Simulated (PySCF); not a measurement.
# Run report: C2H4ClFGaN, geometry relaxation (part 1 of 2)

The run: geometry relaxation of C2H4ClFGaN. Method and program: PBE0-D3(BJ)/def2-SVP geometry optimisation, gas phase (PySCF 2.14.0).

The run did not end well.

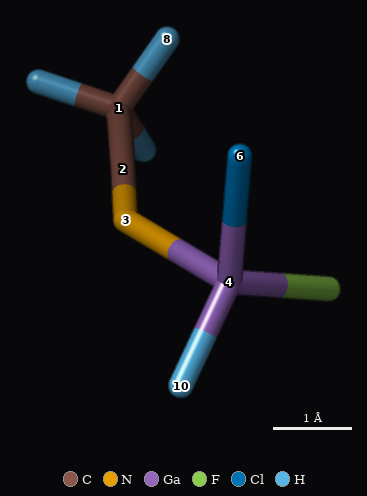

Fig. 1: The starting structure (stick view, seen at an oblique angle; atoms are numbered from 1 in the order of the input). Sticks mark near contacts. Bond lengths as drawn: Cl–Ga 2.08 Å, C–C 1.40 Å, C–H 1.06 to 1.11 Å, C–N 1.13 Å, F–Ga 1.79 Å, Ga–H 1.51 Å and Ga–N 2.18 Å.

## Input
```
{"job": {"xc": "PBE0", "basis": "def2-SVP", "d3": "d3bj", "grid": 1, "shake": 0.01, "kind": "geom"}, "charge": 0, "multiplicity": 1}
C     -2.072580    -0.243570     0.170790
C     -0.722130    -0.008160     0.443080
N      0.370680     0.164990     0.684330
Ga     2.366180     0.207470    -0.201320
F      1.864400    -1.127790    -1.282440
Cl     2.359740     2.098670    -1.073070
H     -2.698030     0.224970     0.949220
H     -2.320130     0.243940    -0.798550
H     -2.287210    -1.284500     0.133430
H      3.189500    -0.296940     0.953470
```

The first line tells a small driver script what to run in PySCF; the rest is the geometry in Å.

Run as:
```bash
OMP_NUM_THREADS=1 python <driver script> task.json out
```

## Output
```
step   0  E = -2617.13824636  max force = 0.056771
step   1  E = -2617.14690472  max force = 0.004832
step   2  E = -2617.14712626  max force = 0.004241
step   3  E = -2617.14747457  max force = 0.003703
step   4  E = -2617.14770674  max force = 0.002796
step   5  E = -2617.14792335  max force = 0.002457
step   6  E = -2617.14815186  max force = 0.001749
step   7  E = -2617.14841325  max force = 0.002219
step   8  E = -2617.14848327  max force = 0.002323
step   9  E = -2617.14851264  max force = 0.001861
step  10  E = -2617.14851979  max force = 0.001746
step  11  E = -2617.14852193  max force = 0.001651
step  12  E = -2617.14852649  max force = 0.001603
step  13  E = -2617.14852969  max force = 0.001591
step  14  E = -2617.14852976  max force = 0.001604
step  15  E = -2617.14852910  max force = 0.001623
step  16  E = -2617.14852861  max force = 0.001634
step  17  E = -2617.14852837  max force = 0.001642
step  18  E = -2617.14852825  max force = 0.001645
step  19  E = -2617.14852820  max force = 0.001646
step  20  E = -2617.14852817  max force = 0.001647
step  21  E = -2617.14852813  max force = 0.001648
step  22  E = -2617.14852810  max force = 0.001649
step  23  E = -2617.14852807  max force = 0.001650
step  24  E = -2617.14852804  max force = 0.001652
step  25  E = -2617.14852801  max force = 0.001652
step  26  E = -2617.14852799  max force = 0.001652
step  27  E = -2617.14852798  max force = 0.001653
step  28  E = -2617.14852796  max force = 0.001653
step  29  E = -2617.14852795  max force = 0.001654
step  30  E = -2617.14852794  max force = 0.001654
step  31  E = -2617.14852793  max force = 0.001655
step  32  E = -2617.14852792  max force = 0.001655
step  33  E = -2617.14852792  max force = 0.001655
step  34  E = -2617.14852791  max force = 0.001655
step  35  E = -2617.14852791  max force = 0.001655
step  36  E = -2617.14852791  max force = 0.001656
step  37  E = -2617.14852791  max force = 0.001656
step  38  E = -2617.14852791  max force = 0.001655
step  39  E = -2617.14852791  max force = 0.001655
step  40  E = -2617.14852792  max force = 0.001656
step  41  E = -2617.14852792  max force = 0.001656
step  42  E = -2617.14852792  max force = 0.001656
step  43  E = -2617.14852793  max force = 0.001656
step  44  E = -2617.14852793  max force = 0.001656
step  45  E = -2617.14852794  max force = 0.001656
optimisation not converged
```

## Trajectory as extended XYZ (Å, eV, eV/Å), 46 frames, from step=0 to step=45
```
10
Properties=species:S:1:pos:R:3:forces:R:3 step=0 energy=-71215.95909
C    -2.0726   -0.2436    0.1708   -1.6745   1.4853  -0.5742
C    -0.7221   -0.0082    0.4431   -1.0146  -0.3385   0.0224
N     0.3707    0.1650    0.6843    2.9193   0.6327   0.2966
Ga    2.3662    0.2075   -0.2013   -0.7033  -1.6931   0.1177
F     1.8644   -1.1278   -1.2824    0.0777   0.4202   0.0041
Cl    2.3597    2.0987   -1.0731    0.0011   1.2099  -0.5649
H    -2.6980    0.2250    0.9492    0.0273  -0.0571  -0.0621
H    -2.3201    0.2439   -0.7985   -0.0278  -0.3158   0.2993
H    -2.2872   -1.2845    0.1334   -0.2445  -1.3058  -0.1484
H     3.1895   -0.2969    0.9535    0.6395  -0.0378   0.6097
10
Properties=species:S:1:pos:R:3:forces:R:3 step=1 energy=-71216.19469
C    -2.1470   -0.2365    0.1456   -0.1133  -0.1295   0.0430
C    -0.7452   -0.0260    0.4081    0.2485  -0.0159   0.1377
N     0.3769    0.1340    0.6259   -0.0598  -0.0380  -0.2423
Ga    2.3992    0.1539   -0.1218   -0.0144   0.2115   0.1486
F     2.0234   -1.0389   -1.3568   -0.0790  -0.2287  -0.1649
Cl    2.3624    2.1366   -1.0215    0.0392  -0.0724   0.1692
H    -2.7469    0.2593    0.9202   -0.0408   0.0048   0.0341
H    -2.4053    0.1892   -0.8322   -0.0020   0.0215  -0.0856
H    -2.3720   -1.3168    0.1427    0.0491   0.1385  -0.0005
H     3.3043   -0.2752    1.0686   -0.0274   0.1082  -0.0393
10
Properties=species:S:1:pos:R:3:forces:R:3 step=2 energy=-71216.20072
C    -2.1482   -0.2357    0.1446   -0.0499   0.0177  -0.0066
C    -0.7392   -0.0289    0.3827    0.0356   0.0060   0.1309
N     0.3850    0.1311    0.5821   -0.0154  -0.0372  -0.2181
Ga    2.3998    0.1527   -0.1520   -0.0905  -0.0229   0.1919
F     2.0289   -1.1001   -1.3442    0.0016   0.1056  -0.0593
Cl    2.3733    2.1780   -0.9369    0.0279  -0.1228  -0.0280
H    -2.7391    0.2721    0.9205    0.0095  -0.0012  -0.0086
H    -2.4170    0.1743   -0.8401    0.0085  -0.0015   0.0041
H    -2.3717   -1.3122    0.1613    0.0016   0.0124  -0.0060
H     3.2780   -0.2519    1.0608    0.0711   0.0439  -0.0002
10
Properties=species:S:1:pos:R:3:forces:R:3 step=3 energy=-71216.21020
C    -2.1576   -0.2308    0.1427   -0.0029   0.0582  -0.0238
C    -0.7450   -0.0348    0.3753   -0.0467   0.0186   0.1204
N     0.3802    0.1203    0.5703    0.0420  -0.0463  -0.1904
Ga    2.4017    0.1446   -0.1280   -0.0747  -0.0771   0.0311
F     2.0486   -1.0772   -1.3608    0.0158   0.0893   0.0451
Cl    2.3937    2.1534   -0.9434    0.0160  -0.0103   0.0030
H    -2.7429    0.2791    0.9219    0.0217  -0.0031  -0.0170
H    -2.4262    0.1816   -0.8417    0.0111  -0.0077   0.0260
H    -2.3864   -1.3047    0.1585   -0.0153  -0.0374  -0.0057
H     3.2838   -0.2519    1.0839    0.0329   0.0156   0.0112
10
Properties=species:S:1:pos:R:3:forces:R:3 step=4 energy=-71216.21652
C    -2.1723   -0.2241    0.1364    0.0437   0.0338  -0.0213
C    -0.7539   -0.0452    0.3498   -0.0683   0.0252   0.1074
N     0.3747    0.1007    0.5285    0.0344  -0.0564  -0.1438
Ga    2.4054    0.1328   -0.1027   -0.0084  -0.0603  -0.0109
F     2.0909   -1.0580   -1.3732    0.0153   0.0176   0.0533
Cl    2.4302    2.1381   -0.9164   -0.0018   0.0879  -0.0017
H    -2.7387    0.2985    0.9202    0.0044   0.0035  -0.0064
H    -2.4465    0.1855   -0.8469   -0.0002   0.0010   0.0097
H    -2.4152   -1.2949    0.1616   -0.0147  -0.0333  -0.0021
H     3.2754   -0.2540    1.1216   -0.0043  -0.0189   0.0157
10
Properties=species:S:1:pos:R:3:forces:R:3 step=5 energy=-71216.22241
C    -2.1914   -0.2156    0.1261    0.0577   0.0056  -0.0173
C    -0.7655   -0.0606    0.3058   -0.0614   0.0370   0.0859
N     0.3685    0.0712    0.4549    0.0029  -0.0644  -0.0806
Ga    2.4128    0.1195   -0.0755    0.0636  -0.0084  -0.0118
F     2.1664   -1.0454   -1.3815    0.0155  -0.0454   0.0311
Cl    2.4751    2.1350   -0.8603   -0.0195   0.1263  -0.0164
H    -2.7277    0.3256    0.9180   -0.0081   0.0054  -0.0001
H    -2.4795    0.1904   -0.8542   -0.0067   0.0061  -0.0004
H    -2.4545   -1.2817    0.1671   -0.0084  -0.0137   0.0014
H     3.2457   -0.2588    1.1785   -0.0356  -0.0485   0.0082
10
Properties=species:S:1:pos:R:3:forces:R:3 step=6 energy=-71216.22863
C    -2.2079   -0.2047    0.1164    0.0330  -0.0180  -0.0073
C    -0.7757   -0.0756    0.2576   -0.0343   0.0506   0.0524
N     0.3638    0.0403    0.3698   -0.0198  -0.0683  -0.0170
Ga    2.4228    0.1072   -0.0549    0.0899   0.0562   0.0026
F     2.2591   -1.0496   -1.3788    0.0295  -0.0684  -0.0042
Cl    2.5077    2.1402   -0.8024   -0.0271   0.0803  -0.0232
H    -2.7110    0.3482    0.9218   -0.0152   0.0050   0.0057
H    -2.5146    0.2069   -0.8556   -0.0095   0.0081  -0.0079
H    -2.4915   -1.2657    0.1662   -0.0009   0.0095   0.0032
H     3.1973   -0.2676    1.2387   -0.0458  -0.0550  -0.0043
10
Properties=species:S:1:pos:R:3:forces:R:3 step=7 energy=-71216.23574
C    -2.2260   -0.1848    0.1086   -0.0134  -0.0284   0.0081
C    -0.7872   -0.0925    0.1940   -0.0073   0.0732  -0.0040
N     0.3581    0.0013    0.2509   -0.0177  -0.0840   0.0447
Ga    2.4373    0.0903   -0.0351    0.0672   0.1141  -0.0111
F     2.4053   -1.0773   -1.3590    0.0370  -0.0352  -0.0085
Cl    2.5333    2.1420   -0.7506   -0.0217  -0.0270  -0.0171
H    -2.6823    0.3591    0.9476   -0.0097   0.0003   0.0070
H    -2.5628    0.2610   -0.8380   -0.0049   0.0043  -0.0108
H    -2.5359   -1.2395    0.1438    0.0081   0.0240   0.0020
H     3.1100   -0.2801    1.3167   -0.0375  -0.0413  -0.0105
10
Properties=species:S:1:pos:R:3:forces:R:3 step=8 energy=-71216.23765
C    -2.2346   -0.1698    0.1074   -0.0263  -0.0233   0.0160
C    -0.7930   -0.0993    0.1606    0.0139   0.0955  -0.0344
N     0.3544   -0.0171    0.1862   -0.0099  -0.1026   0.0582
Ga    2.4468    0.0812   -0.0264    0.0251   0.1195  -0.0222
F     2.5019   -1.1090   -1.3290    0.0056  -0.0064  -0.0166
Cl    2.5402    2.1307   -0.7567   -0.0069  -0.0795   0.0023
H    -2.6636    0.3363    0.9839    0.0013  -0.0027   0.0039
H    -2.5895    0.3278   -0.8065    0.0038  -0.0003  -0.0062
H    -2.5585   -1.2206    0.0979    0.0099   0.0162   0.0002
H     3.0457   -0.2807    1.3616   -0.0164  -0.0164  -0.0013
10
Properties=species:S:1:pos:R:3:forces:R:3 step=9 energy=-71216.23845
C    -2.2321   -0.1711    0.1145   -0.0171  -0.0112   0.0068
C    -0.7912   -0.0926    0.1789    0.0255   0.0856  -0.0189
N     0.3559   -0.0085    0.2149   -0.0121  -0.0957   0.0291
Ga    2.4489    0.0845   -0.0382   -0.0037   0.0748  -0.0119
F     2.4759   -1.1026   -1.3450    0.0055  -0.0027  -0.0090
Cl    2.5327    2.1305   -0.7721   -0.0001  -0.0544   0.0028
H    -2.6722    0.3462    0.9789    0.0016  -0.0001   0.0012
H    -2.5810    0.3090   -0.8112    0.0007   0.0001  -0.0001
H    -2.5491   -1.2238    0.1189    0.0023   0.0058   0.0001
H     3.0620   -0.2921    1.3392   -0.0027  -0.0022  -0.0001
10
Properties=species:S:1:pos:R:3:forces:R:3 step=10 energy=-71216.23864
C    -2.2319   -0.1647    0.1211   -0.0009  -0.0032   0.0006
C    -0.7906   -0.0866    0.1870   -0.0030   0.0751  -0.0127
N     0.3567   -0.0063    0.2251    0.0104  -0.0898   0.0118
Ga    2.4505    0.0802   -0.0459   -0.0185   0.0200  -0.0093
F     2.4697   -1.1100   -1.3508    0.0003   0.0021   0.0031
Cl    2.5323    2.1182   -0.7923    0.0050  -0.0122   0.0005
H    -2.6732    0.3486    0.9872    0.0020   0.0021  -0.0002
H    -2.5797    0.3184   -0.8035   -0.0002   0.0011   0.0040
H    -2.5475   -1.2174    0.1209   -0.0026  -0.0026   0.0002
H     3.0635   -0.3009    1.3300    0.0076   0.0073   0.0019
10
Properties=species:S:1:pos:R:3:forces:R:3 step=11 energy=-71216.23870
C    -2.2329   -0.1546    0.1260    0.0092  -0.0008  -0.0015
C    -0.7909   -0.0816    0.1880   -0.0167   0.0648  -0.0102
N     0.3568   -0.0081    0.2237    0.0184  -0.0849   0.0057
Ga    2.4511    0.0708   -0.0504   -0.0179  -0.0119  -0.0031
F     2.4703   -1.1238   -1.3515   -0.0044   0.0019   0.0076
Cl    2.5380    2.1027   -0.8068    0.0056   0.0199  -0.0046
H    -2.6699    0.3516    0.9983    0.0009   0.0031   0.0001
H    -2.5822    0.3378   -0.7931   -0.0013   0.0023   0.0039
H    -2.5511   -1.2065    0.1169   -0.0036  -0.0041   0.0004
H     3.0607   -0.3087    1.3275    0.0097   0.0098   0.0017
10
Properties=species:S:1:pos:R:3:forces:R:3 step=12 energy=-71216.23883
C    -2.2335   -0.1482    0.1280    0.0094  -0.0026  -0.0008
C    -0.7913   -0.0792    0.1870   -0.0160   0.0597  -0.0093
N     0.3568   -0.0102    0.2210    0.0152  -0.0824   0.0074
Ga    2.4505    0.0636   -0.0519   -0.0086  -0.0099   0.0007
F     2.4678   -1.1332   -1.3508   -0.0042  -0.0018   0.0059
Cl    2.5434    2.0938   -0.8115    0.0027   0.0260  -0.0074
H    -2.6670    0.3551    1.0037   -0.0002   0.0026   0.0010
H    -2.5840    0.3493   -0.7878   -0.0013   0.0028   0.0019
H    -2.5544   -1.1993    0.1148   -0.0023  -0.0009   0.0006
H     3.0615   -0.3123    1.3265    0.0053   0.0065   0.0001
10
Properties=species:S:1:pos:R:3:forces:R:3 step=13 energy=-71216.23891
C    -2.2338   -0.1424    0.1294    0.0032  -0.0045   0.0008
C    -0.7914   -0.0777    0.1859   -0.0052   0.0584  -0.0087
N     0.3570   -0.0123    0.2185    0.0059  -0.0818   0.0110
Ga    2.4498    0.0566   -0.0533   -0.0009   0.0098   0.0016
F     2.4636   -1.1433   -1.3490   -0.0017  -0.0045   0.0010
Cl    2.5472    2.0870   -0.8153   -0.0003   0.0132  -0.0062
H    -2.6639    0.3582    1.0084   -0.0005   0.0014   0.0014
H    -2.5850    0.3606   -0.7830   -0.0005   0.0025  -0.0001
H    -2.5579   -1.1926    0.1120   -0.0006   0.0029   0.0004
H     3.0641   -0.3144    1.3251    0.0005   0.0026  -0.0012
10
Properties=species:S:1:pos:R:3:forces:R:3 step=14 energy=-71216.23891
C    -2.2338   -0.1376    0.1310    0.0000  -0.0032   0.0008
C    -0.7913   -0.0766    0.1857   -0.0013   0.0585  -0.0083
N     0.3573   -0.0140    0.2173    0.0031  -0.0825   0.0124
Ga    2.4498    0.0513   -0.0548    0.0002   0.0205  -0.0012
F     2.4615   -1.1517   -1.3475   -0.0004  -0.0034   0.0001
Cl    2.5486    2.0811   -0.8203   -0.0007   0.0037  -0.0040
H    -2.6616    0.3595    1.0131   -0.0001   0.0008   0.0010
H    -2.5853    0.3709   -0.7784    0.0000   0.0018   0.0001
H    -2.5605   -1.1870    0.1088   -0.0005   0.0025   0.0001
H     3.0653   -0.3163    1.3240   -0.0005   0.0013  -0.0010
10
Properties=species:S:1:pos:R:3:forces:R:3 step=15 energy=-71216.23890
C    -2.2338   -0.1355    0.1316   -0.0004  -0.0023   0.0006
C    -0.7912   -0.0762    0.1860   -0.0019   0.0591  -0.0084
N     0.3574   -0.0148    0.2172    0.0036  -0.0834   0.0128
Ga    2.4499    0.0491   -0.0554   -0.0006   0.0244  -0.0035
F     2.4608   -1.1555   -1.3469   -0.0001  -0.0025   0.0005
Cl    2.5485    2.0785   -0.8229   -0.0003  -0.0002  -0.0026
H    -2.6607    0.3597    1.0152    0.0002   0.0007   0.0007
H    -2.5851    0.3759   -0.7762    0.0002   0.0015   0.0004
H    -2.5617   -1.1844    0.1067   -0.0006   0.0016  -0.0001
H     3.0658   -0.3171    1.3235   -0.0002   0.0011  -0.0005
10
Properties=species:S:1:pos:R:3:forces:R:3 step=16 energy=-71216.23888
C    -2.2338   -0.1345    0.1319   -0.0005  -0.0020   0.0006
C    -0.7912   -0.0761    0.1862   -0.0020   0.0595  -0.0085
N     0.3575   -0.0151    0.2172    0.0040  -0.0840   0.0130
Ga    2.4499    0.0480   -0.0557   -0.0010   0.0254  -0.0050
F     2.4606   -1.1571   -1.3465   -0.0001  -0.0019   0.0011
Cl    2.5484    2.0771   -0.8241    0.0001  -0.0013  -0.0020
H    -2.6603    0.3598    1.0162    0.0002   0.0008   0.0007
H    -2.5849    0.3783   -0.7752    0.0001   0.0015   0.0004
H    -2.5623   -1.1832    0.1056   -0.0007   0.0010  -0.0001
H     3.0661   -0.3176    1.3233    0.0000   0.0010  -0.0002
10
Properties=species:S:1:pos:R:3:forces:R:3 step=17 energy=-71216.23888
C    -2.2339   -0.1339    0.1320    0.0000  -0.0019   0.0006
C    -0.7912   -0.0759    0.1863   -0.0033   0.0596  -0.0086
N     0.3575   -0.0153    0.2173    0.0045  -0.0844   0.0130
Ga    2.4500    0.0474   -0.0558   -0.0011   0.0261  -0.0049
F     2.4604   -1.1580   -1.3464   -0.0002  -0.0022   0.0009
Cl    2.5484    2.0763   -0.8248    0.0002  -0.0014  -0.0019
H    -2.6602    0.3599    1.0167    0.0003   0.0007   0.0006
H    -2.5848    0.3796   -0.7748    0.0001   0.0014   0.0006
H    -2.5627   -1.1825    0.1051   -0.0005   0.0011  -0.0002
H     3.0663   -0.3180    1.3231    0.0000   0.0010  -0.0001
10
Properties=species:S:1:pos:R:3:forces:R:3 step=18 energy=-71216.23887
C    -2.2339   -0.1337    0.1321    0.0000  -0.0019   0.0006
C    -0.7912   -0.0759    0.1864   -0.0026   0.0597  -0.0086
N     0.3575   -0.0154    0.2174    0.0041  -0.0846   0.0129
Ga    2.4500    0.0471   -0.0559   -0.0012   0.0264  -0.0049
F     2.4604   -1.1584   -1.3463   -0.0002  -0.0022   0.0009
Cl    2.5484    2.0760   -0.8251    0.0003  -0.0015  -0.0018
H    -2.6601    0.3599    1.0169    0.0002   0.0008   0.0006
H    -2.5847    0.3802   -0.7745    0.0001   0.0015   0.0006
H    -2.5628   -1.1822    0.1048   -0.0006   0.0010  -0.0002
H     3.0663   -0.3181    1.3231    0.0000   0.0009  -0.0001
10
Properties=species:S:1:pos:R:3:forces:R:3 step=19 energy=-71216.23887
C    -2.2339   -0.1335    0.1321    0.0001  -0.0020   0.0006
C    -0.7912   -0.0758    0.1864   -0.0034   0.0597  -0.0087
N     0.3575   -0.0154    0.2174    0.0045  -0.0847   0.0130
Ga    2.4500    0.0470   -0.0559   -0.0012   0.0262  -0.0051
F     2.4603   -1.1587   -1.3463   -0.0002  -0.0021   0.0010
Cl    2.5484    2.0758   -0.8252    0.0003  -0.0014  -0.0018
H    -2.6601    0.3599    1.0170    0.0003   0.0007   0.0006
H    -2.5847    0.3805   -0.7744    0.0001   0.0014   0.0006
H    -2.5629   -1.1820    0.1047   -0.0005   0.0011  -0.0002
H     3.0663   -0.3182    1.3231    0.0000   0.0009   0.0000
10
Properties=species:S:1:pos:R:3:forces:R:3 step=20 energy=-71216.23887
C    -2.2339   -0.1334    0.1321    0.0000  -0.0020   0.0006
C    -0.7912   -0.0758    0.1864   -0.0029   0.0597  -0.0087
N     0.3575   -0.0155    0.2174    0.0042  -0.0847   0.0130
Ga    2.4500    0.0468   -0.0559   -0.0012   0.0262  -0.0051
F     2.4603   -1.1588   -1.3463   -0.0002  -0.0021   0.0010
Cl    2.5484    2.0756   -0.8253    0.0003  -0.0014  -0.0018
H    -2.6600    0.3599    1.0171    0.0003   0.0008   0.0006
H    -2.5847    0.3808   -0.7743    0.0001   0.0014   0.0006
H    -2.5630   -1.1819    0.1046   -0.0006   0.0011  -0.0002
H     3.0664   -0.3182    1.3230    0.0000   0.0009   0.0000
10
Properties=species:S:1:pos:R:3:forces:R:3 step=21 energy=-71216.23887
C    -2.2339   -0.1333    0.1322    0.0001  -0.0020   0.0006
C    -0.7912   -0.0758    0.1864   -0.0032   0.0598  -0.0087
N     0.3575   -0.0155    0.2174    0.0043  -0.0848   0.0130
Ga    2.4500    0.0467   -0.0560   -0.0012   0.0263  -0.0051
F     2.4603   -1.1590   -1.3463   -0.0002  -0.0021   0.0010
Cl    2.5484    2.0755   -0.8255    0.0003  -0.0014  -0.0018
H    -2.6600    0.3600    1.0172    0.0003   0.0007   0.0006
H    -2.5846    0.3810   -0.7742    0.0001   0.0014   0.0006
H    -2.5630   -1.1817    0.1044   -0.0005   0.0011  -0.0002
H     3.0664   -0.3183    1.3230    0.0000   0.0009   0.0000
10
Properties=species:S:1:pos:R:3:forces:R:3 step=22 energy=-71216.23887
C    -2.2339   -0.1332    0.1322    0.0001  -0.0020   0.0006
C    -0.7912   -0.0758    0.1865   -0.0030   0.0598  -0.0087
N     0.3575   -0.0156    0.2175    0.0042  -0.0848   0.0130
Ga    2.4500    0.0466   -0.0560   -0.0013   0.0264  -0.0051
F     2.4602   -1.1592   -1.3462   -0.0002  -0.0021   0.0010
Cl    2.5484    2.0753   -0.8256    0.0003  -0.0014  -0.0017
H    -2.6600    0.3600    1.0173    0.0003   0.0007   0.0006
H    -2.5846    0.3813   -0.7741    0.0001   0.0014   0.0006
H    -2.5631   -1.1816    0.1043   -0.0005   0.0011  -0.0002
H     3.0664   -0.3184    1.3230    0.0000   0.0009   0.0000
10
Properties=species:S:1:pos:R:3:forces:R:3 step=23 energy=-71216.23887
C    -2.2339   -0.1330    0.1322    0.0002  -0.0020   0.0006
C    -0.7912   -0.0757    0.1865   -0.0034   0.0598  -0.0087
N     0.3575   -0.0156    0.2175    0.0043  -0.0849   0.0130
Ga    2.4500    0.0464   -0.0561   -0.0013   0.0265  -0.0051
F     2.4602   -1.1594   -1.3462   -0.0002  -0.0022   0.0009
Cl    2.5485    2.0751   -0.8257    0.0004  -0.0014  -0.0017
H    -2.6599    0.3600    1.0175    0.0003   0.0007   0.0005
H    -2.5846    0.3816   -0.7740    0.0001   0.0014   0.0007
H    -2.5632   -1.1814    0.1042   -0.0005   0.0011  -0.0002
H     3.0665   -0.3185    1.3230    0.0000   0.0009   0.0001
```

A run of the PBE0-D3(BJ)/def2-SVP geometry optimisation behind this (10 atoms in its input) lasted 5 min of wall time on one thread of Arm Neoverse V1, with a peak memory of 0.52 GiB. The host was shared with other jobs.
